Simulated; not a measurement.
# AgAs: single-point calculation

- system: AgAs (slab, 4 atoms in the cell)
- method: DFT, r2SCAN, plane waves, PAW, no spin polarisation

Figures and captions count atoms from 1; the log counts them from 0 in places.

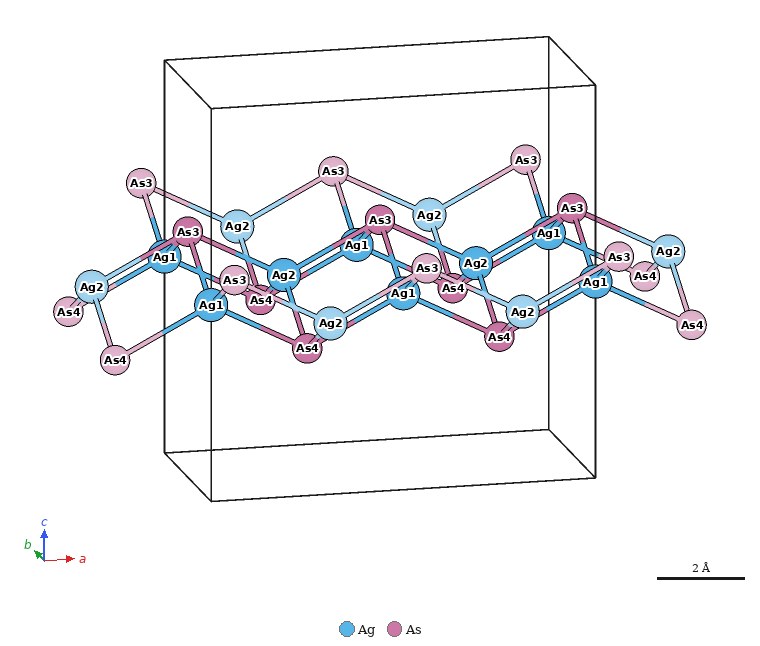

**Figure 1.** The input geometry (ball-and-stick view of the 2 × 1 repeat of the cell, with the vacuum cut short, seen slightly off an axis; neighbours outside the cell are drawn fainter; atoms are numbered from 1 in the order of the input).

## The input
```yaml
crystal:
  lattice:
    - [4.5491911278, 0.0, 0.0]
    - [0.0, 4.5491911278, 0.0]
    - [0.0, 0.0, 18.3396]
  atoms:
    - { symbol: Ag, position: [0.0, 0.0, 0.5] }
    - { symbol: Ag, position: [0.5, 0.5, 0.5] }
    - { symbol: As, position: [0.0, 0.5, 0.5637850443] }
    - { symbol: As, position: [0.5, 0.0, 0.4362149557] }
kpoints:
  mp_grid: { grid: [9, 9, 1] }
  band_path:
    path:
      - [0.0, 0.0, 0.0]
      - [0.0, 0.5, 0.0]
      - [0.5, 0.5, 0.0]
      - [0.0, 0.0, 0.0]
      - [0.0, 0.0, 0.5]
      - [0.0, 0.5, 0.5]
      - [0.5, 0.5, 0.5]
      - [0.0, 0.0, 0.5]
      - [0.0, 0.5, 0.0]
    npoints: 8
scf:
  occupations: { method: fermi_dirac, width: 0.02 }
hamiltonian:
  xc: r2scan
  pseudopotentials: { kind: paw }
output:
  forces: true
  stress: true
  eigenvalues: true
  efg: { contact_densities: true }
  populations: true
  write_density: true
  write_potential: true
  elf: true
  volumetric_format: npy
efield:
  axis: 3
  amplitude: 0
  dipole_correction: true
basis:
  ecutrho_ratio: 4
```

Hardware: 2 threads of Arm Neoverse V1, 24 GiB of memory available, shared host.

Launched with:
```bash
dft run input.yaml --threads 2 --pin off --max-ram 5120MiB --backend cpu --events-out ev --progress --plain --runs-dir out
```

## Output
```
Ag: output.efg is read without spin–orbit coupling, which moves field gradients at and beside such atoms by some per cent and up to a factor of two; PAW files take it under magnetization.noncollinear and magnetization.spin_orbit
Engine: dft, aarch64-unknown-linux-gnu
Pseudopotentials: kind: paw
Pseudopotential: Ag, paw, valence charge 19, recommended cutoff 500 eV (meta_gga), Ag.paw
Pseudopotential: As, paw, valence charge 15, recommended cutoff 500 eV (meta_gga), As.paw
Functional definition: r2SCAN
  parameter k0 = 0.174
  parameter k1 = 0.065
  parameter a1 = 4.9479
  exchange = r2scan_x(k0 = k0, k1 = k1, a1 = a1)
  correlation = r2scan_c
Crystal: 4 atoms, lattice volume = 379.541 Å³
Basis set: ecut = 500 eV, 9687 PW (Γ), exchange–correlation on 144×144×540 points (64 copies of the dense FFT grid, shifted against one another)
Bands: 41, of which v1, the nominal top of the filled ones, is band 34 counted from 1 (33 counted from 0)
Symmetry: 8 space group operations
k-points: 15 of 81
Non-local potential: Ag, projectors of the file, l = 0: 3, l = 1: 2, l = 2: 2, l = 3: 1
Non-local potential: As, projectors of the file, l = 0: 2, l = 1: 2, l = 2: 3, l = 3: 1
PAW form: soft (Blöchl's): semilocal exchange-correlation on the pseudo side does not see the compensation charge
PAW frozen core: Ag, regenerated for the run's functional (the file was generated under x = pbe(κ = 0.804, μ = 0.2195149727645171), c = pbe(β = 0.06672455060314922))
PAW frozen core: As, regenerated for the run's functional (the file was generated under x = pbe(κ = 0.804, μ = 0.2195149727645171), c = pbe(β = 0.06672455060314922))
PAW one-centre angular grid: Ag, 590 points (default); XC on 160 Gauss nodes
PAW one-centre angular grid: As, 590 points (default); XC on 160 Gauss nodes
Initial density: superposition of atomic densities (neutral atoms: chi_scale 0, normalization atom), corrected by the library's trained network
Initial wavefunctions: pseudopotential atomic-orbital guess
Functional: x = r2scan, c = r2scan; τ floored in thin density (d = 2e-4 eV/Å³)
SCF iter   1: F=—  HF=-24934.482617 eV  |F-HF|=—  |Δ(HF+E_count)|=         —  Δρ=2.82e-3  dr2=2.61e-2  dr2_τ=7.36e-3  ethr=1.77e-3  p=0.000 e·Å  D=9.13e-14 V/Å  ΔV_dip=-0.00 eV  dr2_dipole=2.49e-7  V_vac-E_F(+/−)=4.84/4.84 eV  ⟨swp⟩=9.1  Hψ=2740  notcnv=0  defer=1
efield: sawtooth ramp at fractional position 0.9500 (placed from the atoms, in the widest stretch of the axis that holds none; the zero of the levels goes with the place), width 0.1000; the density the first Hamiltonian is built on has a dipole p = 0.000 e·Å; the dipole correction subtracts the counter field D = 9.13e-14 V/Å, which shifts the + side's vacuum level by -0.00 eV against the − side's; the planar-averaged density in the ramp window peaks in size at 2.1e-5 e/Å³
preconditioner: auto → LDOS  [insulator: Δε(μ)=0.047 eV  Ē_g=9.267 eV  σ=0.020 eV  W_gap=0.53  n_scr=58 (ndim 8)  ℏωp=10.8 eV  f_vac=0.721  D(μ)=4.49/eV (n_scr^D=20)  ε∞_Penn≈2.4  β→1.0]
SCF iter   2: F=—  HF=-24934.500407 eV  |F-HF|=—  |Δ(HF+E_count)|=   1.78e-2  Δρ=1.32e-3  dr2=5.85e-3  dr2_τ=3.20e-4  ethr=3.83e-5  p=0.000 e·Å  D=8.53e-6 V/Å  ΔV_dip=-0.00 eV  dr2_dipole=7.35e-8  V_vac-E_F(+/−)=4.83/4.83 eV  ⟨swp⟩=5.1  Hψ=1768  notcnv=0  defer=29
SCF iter   3: F=—  HF=-24934.496948 eV  |F-HF|=—  |Δ(HF+E_count)|=   3.46e-3  Δρ=3.00e-4  dr2=4.95e-4  dr2_τ=9.57e-6  ethr=8.60e-6  p=0.000 e·Å  D=6.91e-6 V/Å  ΔV_dip=-0.00 eV  dr2_dipole=2.61e-8  V_vac-E_F(+/−)=4.82/4.82 eV  ⟨swp⟩=3.4  Hψ=1138  notcnv=0  defer=29
SCF iter   4: F=—  HF=-24934.497184 eV  |F-HF|=—  |Δ(HF+E_count)|=   2.36e-4  Δρ=1.19e-4  dr2=8.31e-5  dr2_τ=1.83e-6  ethr=7.28e-7  p=0.000 e·Å  D=3.39e-6 V/Å  ΔV_dip=-0.00 eV  dr2_dipole=5.02e-9  V_vac-E_F(+/−)=4.81/4.81 eV  ⟨swp⟩=2.5  Hψ=1063  notcnv=0  defer=29
SCF iter   5: F=—  HF=-24934.497284 eV  |F-HF|=—  |Δ(HF+E_count)|=   1.01e-4  Δρ=6.17e-5  dr2=2.23e-5  dr2_τ=4.46e-7  ethr=1.22e-7  p=0.000 e·Å  D=1.44e-6 V/Å  ΔV_dip=-0.00 eV  dr2_dipole=9.19e-10  V_vac-E_F(+/−)=4.80/4.80 eV  ⟨swp⟩=3.0  Hψ=1222  notcnv=0  defer=29
SCF iter   6: F=—  HF=-24934.497281 eV  |F-HF|=—  |Δ(HF+E_count)|=   3.54e-6  Δρ=1.76e-5  dr2=1.93e-6  dr2_τ=3.16e-8  ethr=3.28e-8  p=0.000 e·Å  D=5.37e-7 V/Å  ΔV_dip=-0.00 eV  dr2_dipole=6.80e-11  V_vac-E_F(+/−)=4.80/4.80 eV  ⟨swp⟩=2.0  Hψ=979  notcnv=0  defer=29
SCF iter   7: F=-24934.497282 eV  HF=-24934.497282 eV  |F-HF|=2.84e-8  |Δ(HF+E_count)|=   7.74e-7  Δρ=3.26e-6  dr2=5.81e-8  dr2_τ=1.38e-9  ethr=1.47e-10  p=0.000 e·Å  D=1.87e-7 V/Å  ΔV_dip=-0.00 eV  dr2_dipole=8.27e-13  V_vac-E_F(+/−)=4.80/4.80 eV  ⟨swp⟩=16.9  Hψ=4997  notcnv=0
SCF 1 converged in 7 iterations: F = -24934.497282 eV  dr2 = 5.81e-8
  greatest PAW one-centre occupation: 1.000 electrons in one spin orbital (limit 2), on the Ag atom at site 1 (counted from 0), in its partial waves of l = 0
NSCF: frozen V_eff on 65 k-points
efield: sawtooth ramp at fractional position 0.9500 (kept from the solve that this one continues, or follows in the run), width 0.1000; the density the first Hamiltonian is built on has a dipole p = 0.000 e·Å; the dipole correction subtracts the counter field D = 1.87e-7 V/Å, which shifts the + side's vacuum level by -0.00 eV against the − side's; the planar-averaged density in the ramp window peaks in size at 2.4e-6 e/Å³
WARN: The output density's exchange-correlation potential varies sharply where the density is thin. Do not read a vacuum level from v_tot or v_xc, or from such a field of the output density. On a cell that repeats whose density bears no net charge and no dipole along the vacuum's axis use v_es (v_loc + v_h of the components); under efield.dipole_correction with no amplitude use v_es + v_field, which holds any external_charges[].barrier, or the levels of the report's work_function block, which leave it out; under a non-zero efield.amplitude the vacuum is tilted and has no level; on a cell that repeats and bears such a dipole with no correction it is tilted too, and efield.dipole_correction with no amplitude gives each side of its ramp a level where efield: is served; in a cell that repeats whose density bears a net charge (total_charge, or a fill off its count) it is curved and has none; of a slab under crystal.periodic whose density bears no net charge use v_es, which has a level on each side, short of where the two are joined; of another it falls or rises all the way out and has none; of a slab beside external_charges read slab_vacuum_level instead, which it has where they leave it neutral. The grid or the basis barely resolves most such structure, and the values can differ between equally converged runs; as a rule a tighter scf.convergence.dr2_threshold does not remove it. Where the density itself ripples (under the LDA too) a higher basis.ecutwfc lessens it. The files hold the spikes' plane waves up to the density's cutoff. Files: v_tot_of_output_density and the like, and their columns of v_z.tsv (output.write_potential); v_xc_of_output_density and the like, and their columns of v_comp_z.tsv (output.write_potential_components). Measured: with its Gaussian average of σ = 0.25 Å subtracted twice, the exchange-correlation potential is over 0.1 eV at 396 of the grid points where the equally averaged density (valence and model cores) is under 1e-3 e/Å³, and 0.250 eV at the most among them, at an averaged density of 2.2e-9 e/Å³. The input density's (outcome.potential() and, of a run that writes arrays, v_tot and v_xc) is over 0.1 eV, so measured, at 399 points of its own thin density, 0.281 eV at the most. See output.write_potential in the manual, Limitations
SCF converged after 7 iterations
Free energy (F): -24934.497282 eV
Harris-Foulkes:  -24934.497282 eV  (|F-HF|=2.84e-8)
Internal energy: -24934.492161 eV  (E = F + TS)
E sigma→0 (E₀):  -24934.494721 eV
Entropy (-TS):   -0.005121 eV (-1.280 meV/atom)
Fermi energy:    -1.115974 eV
Dipole field:    D = -0.000001 V/Å  (p = -0.000001 e·Å, saw-weighted, corrected)
Work function:   Φ+ = 4.7973 eV   Φ− = 4.7973 eV
Levels:          The Fermi level and band energies are counted from a zero that moves with the ramp; work functions are not
--- Per-component energies (eV) ---
  E_band       = -2048.126155
  E_kinetic    = 1256.038146
  E_local      = -51877.771949  (includes V_loc(G=0)·N_el)
  E_nonlocal   = -1179.761734
  E_hartree    = 25403.194924
  E_xc         = -502.355040
  E_vxc        = -692.374415  (∫ρ·V_xc dr)
  E_paw        = -11536.624321  (= ΣΔE_a)
  E_vpaw       = -408.593935  (= ΣTr[D̂ρ^β])
  E_aug_tail   = 0.000112  (compensation charges beyond the density's cutoff)
  E_vtau       = 47.958318  (kinetic-family band-sum trace: ∫τ·v_τ [+ j·A + Jᵃ·Aᵃ] dr)
  E_efield     = 0.000000  (sawtooth field / dipole correction)
  E_vefield    = 0.000000  (∫n·V_field dr)
  E_ewald      = 13506.721139
  E_core_change = -3.933437  (= ΣΔE_core)
  E_smearing   = -0.005121  (= −TS)
  E_closure    = 0.000000  (closes the sum)
  Σ components = -24934.497282   (vs F -24934.497282, Δ=0.00e0)
--- Forces (eV/Å), atoms counted from 1 ---
  atom   1  Ag    -0.00000000     0.00000000    -0.00000050
  atom   2  Ag    -0.00000000     0.00000000    -0.00000050
  atom   3  As    -0.00000000     0.00000000     0.00830880
  atom   4  As    -0.00000000     0.00000000    -0.00830859
  max |Σ_I F_I| component: 7.99e-7 eV/Å
--- Stress (GPa, compression-positive) ---
       -0.004336       0.000000      -0.000000
        0.000000      -0.004336       0.000000
        0.000000       0.000000       0.008218
  P = ⅓ Tr σ = -0.0002 GPa (-0.002 kbar)
--- PAW observables at the nuclei: V_zz in 10²¹ V/m², potentials from the cell's mean, atoms counted from 1 ---
  atom   1  Ag V_zz =    +6.386802   η = 0.0000   by run symmetry: allowed
            electrostatic potential = -7462.816390 V   contact ρ = 947796.526621 e/Å³
  atom   2  Ag V_zz =    +6.386802   η = 0.0000   by run symmetry: allowed
            electrostatic potential = -7462.816390 V   contact ρ = 947796.526621 e/Å³
  atom   3  As V_zz =    +4.275108   η = 0.0000   by run symmetry: allowed
            electrostatic potential = -4504.202778 V   contact ρ = 235310.069348 e/Å³
  atom   4  As V_zz =    +4.275113   η = 0.0000   by run symmetry: allowed
            electrostatic potential = -4504.202774 V   contact ρ = 235310.069372 e/Å³
--- Band table (eV; the first three rows and the last of 15) ---
  k-point 0: bands = ["-96.3261", "-96.3237", "-58.9650", "-58.9650", "-58.9422", "-58.9422", "-58.8585", "-58.8544", "-37.5926", "-37.5926", "-37.5922", "-37.5921", "-37.5920", "-37.5920", "-37.5834", "-37.5828", "-37.5712", "-37.5700", "-13.2191", "-12.3988", "-7.1170", "-7.1078", "-7.1078", "-6.8343", "-6.5673", "-6.3627", "-6.3627", "-5.9511", "-5.8139", "-5.3486", "-3.0701", "-3.0701", "-2.7362", "-0.2182", "-0.0939", "-0.0939", "1.7752", "2.1563", "3.0199", "3.8176", "3.8885"]
  k-point 1: bands = ["-96.3260", "-96.3238", "-58.9643", "-58.9643", "-58.9429", "-58.9429", "-58.8584", "-58.8545", "-37.5927", "-37.5926", "-37.5922", "-37.5921", "-37.5921", "-37.5920", "-37.5834", "-37.5827", "-37.5712", "-37.5700", "-13.1689", "-12.3921", "-7.1777", "-7.1263", "-6.9952", "-6.7672", "-6.7070", "-6.4011", "-6.1429", "-5.9914", "-5.8309", "-5.4530", "-3.5108", "-2.9006", "-2.7999", "-0.3503", "-0.1474", "-0.1374", "2.1218", "2.4338", "3.1708", "3.9068", "3.9404"]
  k-point 2: bands = ["-96.3258", "-96.3240", "-58.9624", "-58.9623", "-58.9449", "-58.9448", "-58.8580", "-58.8548", "-37.5929", "-37.5926", "-37.5924", "-37.5922", "-37.5921", "-37.5921", "-37.5832", "-37.5827", "-37.5710", "-37.5701", "-13.0299", "-12.3837", "-7.1841", "-7.1210", "-6.8354", "-6.8230", "-6.6251", "-6.5114", "-6.1031", "-5.9101", "-5.7934", "-5.6879", "-4.3399", "-3.0265", "-2.4801", "-0.7462", "-0.2770", "-0.1629", "2.4054", "2.9406", "3.9698", "4.0800", "4.3135"]
  k-point 14: bands = ["-96.3249", "-96.3249", "-58.9675", "-58.9668", "-58.9409", "-58.9402", "-58.8564", "-58.8563", "-37.5937", "-37.5937", "-37.5927", "-37.5927", "-37.5922", "-37.5922", "-37.5825", "-37.5824", "-37.5705", "-37.5705", "-12.3145", "-12.2861", "-7.5257", "-7.4798", "-6.9197", "-6.8908", "-6.0713", "-5.9923", "-5.9823", "-5.9738", "-5.9584", "-5.9296", "-4.0943", "-4.0502", "-2.9134", "-2.6012", "-1.9054", "-1.7061", "4.1599", "4.3037", "5.5839", "5.6316", "6.2157"]
--- Löwdin populations: 4 sites ---
  site symbol       q [e]
     0     Ag     18.3041
     1     Ag     18.3041
     2     As     15.5424
     3     As     15.5424
  spilling = 0.004514 (of n_electrons = 68.000000)
```

## File rho_z.tsv
```
# z_ang	rho[e/angstrom^3]
# format = dft-planar-average/11
# lattice	4.549191128	0.000000000	0.000000000
# lattice	0.000000000	4.549191128	0.000000000
# lattice	0.000000000	0.000000000	18.339600000
# sites	4
# site	47	0.000000000	0.000000000	9.169800000
# site	47	2.274595564	2.274595564	9.169800000
# site	33	0.000000000	2.274595564	10.339592198
# site	33	2.274595564	0.000000000	8.000007802
0.000000	-2.403442e-6
0.135849	2.417943e-6
0.271698	-2.421748e-6
0.407547	2.404906e-6
0.543396	-2.377964e-6
0.679244	2.381094e-6
0.815093	-2.370214e-6
0.950942	2.341900e-6
1.086791	-2.299419e-6
1.222640	2.295715e-6
1.358489	-2.263684e-6
1.494338	2.232763e-6
1.630187	-2.160905e-6
1.766036	2.170773e-6
1.901884	-2.087163e-6
2.037733	2.097514e-6
2.173582	-1.930643e-6
2.309431	2.049890e-6
2.445280	-1.773794e-6
2.581129	2.029989e-6
2.716978	-1.466857e-6
2.852827	2.136298e-6
2.988676	-1.020794e-6
3.124524	2.467952e-6
3.260373	-1.194012e-7
3.396222	3.378385e-6
3.532071	1.574117e-6
3.667920	5.465276e-6
3.803769	5.153104e-6
3.939618	1.026016e-5
4.075467	1.265827e-5
4.211316	2.085555e-5
4.347164	2.896695e-5
4.483013	4.449192e-5
4.618862	6.454419e-5
4.754711	9.672258e-5
4.890560	1.430387e-4
5.026409	2.130837e-4
5.162258	3.170329e-4
5.298107	4.717152e-4
5.433956	7.040068e-4
5.569804	1.048758e-3
5.705653	1.564895e-3
5.841502	2.329095e-3
5.977351	3.468647e-3
6.113200	5.148526e-3
6.249049	7.623865e-3
6.384898	1.123272e-2
6.520747	1.646937e-2
6.656596	2.395019e-2
6.792444	3.447715e-2
6.928293	4.900568e-2
7.064142	6.865338e-2
7.199991	9.618750e-2
7.335840	1.415070e-1
7.471689	2.270948e-1
7.607538	3.812591e-1
7.743387	6.017144e-1
7.879236	8.154998e-1
8.015084	9.099926e-1
8.150933	8.419032e-1
8.286782	6.955467e-1
8.422631	6.189806e-1
8.558480	7.097110e-1
8.694329	9.679948e-1
8.830178	1.322437e0
8.966027	1.663249e0
9.101876	1.873371e0
9.237724	1.873371e0
9.373573	1.663249e0
9.509422	1.322437e0
9.645271	9.679948e-1
9.781120	7.097110e-1
9.916969	6.189806e-1
10.052818	6.955467e-1
10.188667	8.419032e-1
10.324516	9.099926e-1
10.460364	8.154998e-1
10.596213	6.017144e-1
10.732062	3.812591e-1
10.867911	2.270948e-1
11.003760	1.415070e-1
11.139609	9.618746e-2
11.275458	6.865334e-2
11.411307	4.900565e-2
11.547156	3.447713e-2
11.683004	2.395019e-2
11.818853	1.646938e-2
11.954702	1.123273e-2
12.090551	7.623873e-3
12.226400	5.148529e-3
12.362249	3.468650e-3
12.498098	2.329094e-3
12.633947	1.564897e-3
12.769796	1.048758e-3
12.905644	7.040077e-4
13.041493	4.717136e-4
13.177342	3.170343e-4
13.313191	2.130834e-4
13.449040	1.430394e-4
13.584889	9.672111e-5
13.720738	6.454542e-5
13.856587	4.449175e-5
13.992436	2.896764e-5
14.128284	2.085428e-5
14.264133	1.265941e-5
14.399982	1.025998e-5
14.535831	5.153716e-6
14.671680	5.464024e-6
14.807529	1.575035e-6
14.943378	3.378214e-6
15.079227	-1.188989e-7
15.215076	2.466789e-6
15.350924	-1.020024e-6
15.486773	2.136225e-6
15.622622	-1.466422e-6
15.758471	2.028951e-6
15.894320	-1.773165e-6
16.030169	2.049902e-6
16.166018	-1.930288e-6
16.301867	2.096590e-6
16.437716	-2.086677e-6
16.573564	2.170879e-6
16.709413	-2.160637e-6
16.845262	2.231959e-6
16.981111	-2.263338e-6
17.116960	2.295928e-6
17.252809	-2.299237e-6
17.388658	2.341220e-6
17.524507	-2.370004e-6
17.660356	2.381420e-6
17.796204	-2.377870e-6
17.932053	2.404348e-6
18.067902	-2.421678e-6
18.203751	2.418384e-6
```

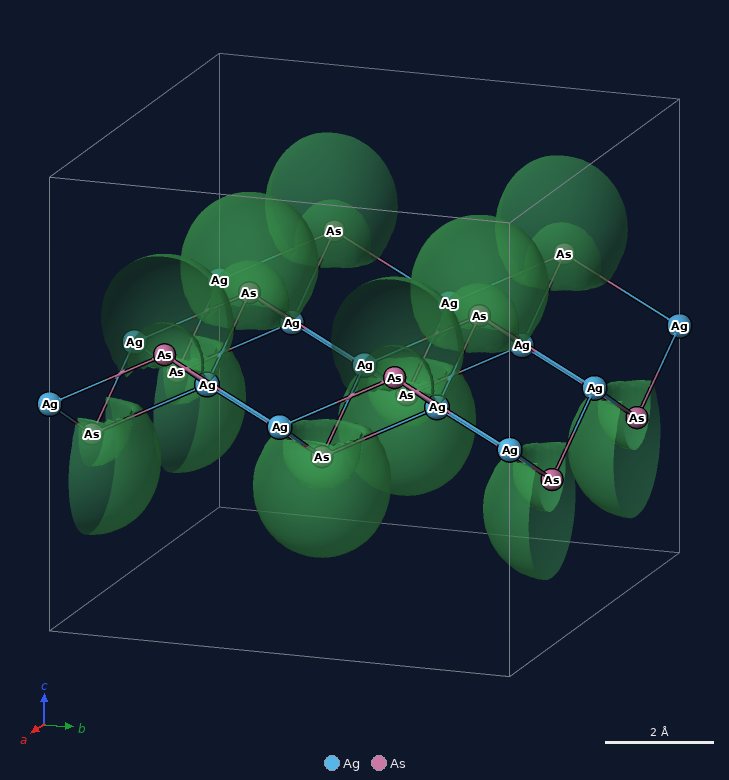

**Figure 2.** Isosurface of the ELF at 0.6 (green), seen slightly off an axis. Only the valence region is drawn (cores and ρ < 0.01 e/Å³ removed). Sticks mark near contacts. Counts are for one cell; the picture repeats the cell along the surface. Along the contacts the grid gives the following. Ag–As (2.56 Å): the ELF is about 0.35 at the midpoint. In a PAW calculation such maps are meaningful between the atoms, not at the nuclei.

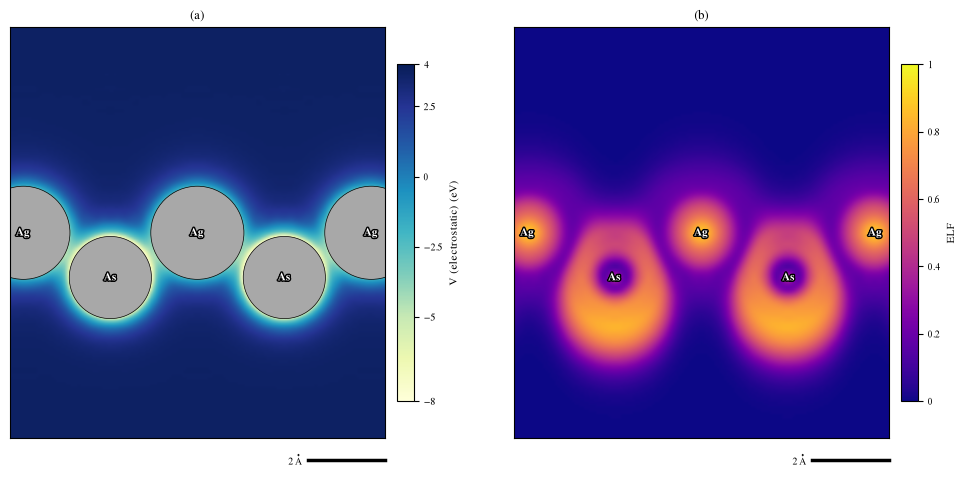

**Figure 3.** (a) electrostatic potential energy of an electron; (b) electron localisation function on the (100) plane of the calculation cell, a cut from vacuum to vacuum. Grey discs, where drawn, cover atomic cores. The plane passes through Ag and As nuclei. Ag–As (2.56 Å): the ELF is about 0.35 at the midpoint. The strong features right at Ag lie inside the PAW spheres (semicore, d or f shells) and say nothing about bonding.

## Summary

| quantity | value |
| --- | --- |
| outcome | converged |
| electrons treated | 68 |
| free energy | −24934.4973 eV |
| Fermi energy | −1.116 eV |
| largest force (length of the vector) | 0.008 eV/Å |
| wall time | 66 s (CPU time 2.2 min) |
| peak memory | 1.5 GiB |

Settings chosen away from the usual ones: basis.ecutrho_ratio = 4. Warnings of the run: the field gradients leave out spin–orbit coupling; the exchange-correlation potential is rough where the density is thin.
